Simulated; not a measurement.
# Phonon sideband, S = 21.5

A model of a colour centre with displaced harmonic modes; the modes are chosen for illustration and stand for no material. The left panel shows three vibrations and how strongly an electronic transition excites each, the right one the spectrum that follows, at 400 K and 600 K. The transition without any vibration lies at 8.198 eV (dashed).

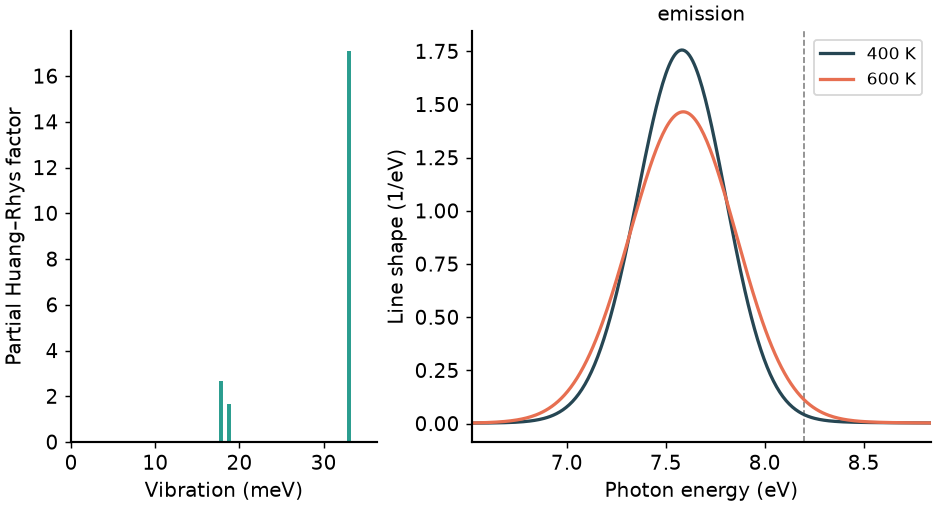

The Huang–Rhys factors add up to 21.46, the mean number of quanta that the transition leaves behind at low temperature. The mode at 33.0 meV carries the largest part of the relaxation energy, which is 0.64 eV in all. At absolute zero the zero-phonon line has a share exp(−21.46) = 4.8 × 10⁻¹⁰ of the line shape, before the factor of the photon energy that emission and absorption add, so the spectrum is all sideband. From 400 K to 600 K the emission's width at half height goes from 520 to 624 meV.

Values given without a source come from calculations.

Measured cost: 1.1 s on 1 thread of Arm Neoverse N1, shared host (sum-sidebands (post-processing)).
